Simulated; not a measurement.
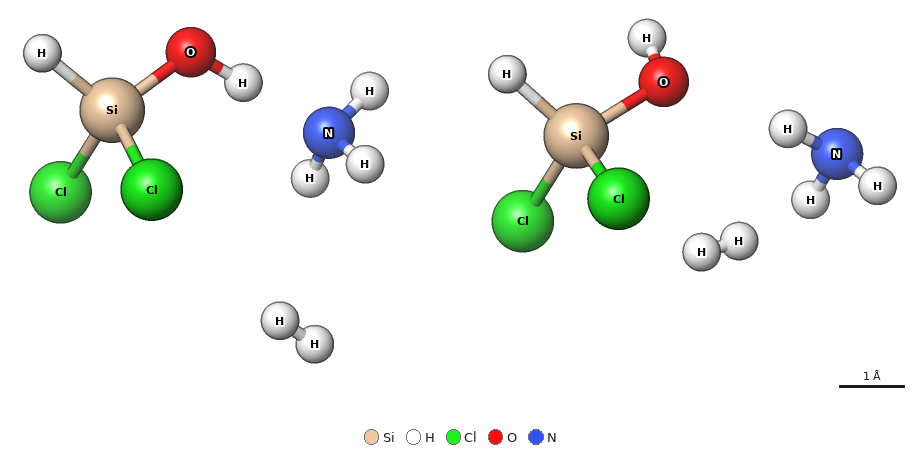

Two geometries of SiNH$_{7}$OCl$_{2}$, drawn at one scale. One is the start of a relaxation, the other its converged end. Style: ball-and-stick. Shown at a tilt.

The calculation used RKS PBE/def2-mTZVP. Set-up: no spin polarisation; force threshold 0.03 eV/Å; at most 50 steps.

Q: Which one is relaxed?

A: The left one is the relaxed one. The run was meant to prepare an end point of a later path (reaction) calculation, from a guessed geometry; whether the relaxed structure still is that end point isn't judged here. The energy falls by 0.962 eV in 28 accepted moves (31 points after the start). The largest force component goes from 1.7 to 0.016 eV/Å. The line search rejected the trial steps at points 22, 25, 27 of the run, counted from 0. The forces were under the threshold at step 26 (counted from 0), but the run went on from there. An H atom moves most after the best rigid fit: 1.84 Å. By element the largest moves are H 1.84 Å, N 0.87 Å, Cl 0.54 Å, O 0.52 Å, Si 0.45 Å. Among the contacts that change: O–Si 1.719 → 1.621 Å, H–H 0.698 → 0.752 Å, H–O 0.977 → 1.025 Å, Cl–Si 2.053 → 2.090 Å. Among the angles between lasting bonds that change: Si–O–H 112.5° → 119.0°, Cl–Si–O 106.8° → 112.1°, Cl–Si–Cl 111.4° → 106.2°. Among other motions, groups turn about O–Si by about 130°.

Timing: the PBE/def2-mTZVP relaxation behind this (12 atoms in its input) took 86 s of wall time on 4 threads of Arm Neoverse N1, with a peak memory of 0.19 GiB. Launch command: `dft run input.yaml --threads 4 --pin off --max-ram 5120MiB --backend cpu --events-out ev --progress --plain --runs-dir out`. The host was shared with other jobs. The program was a development build.
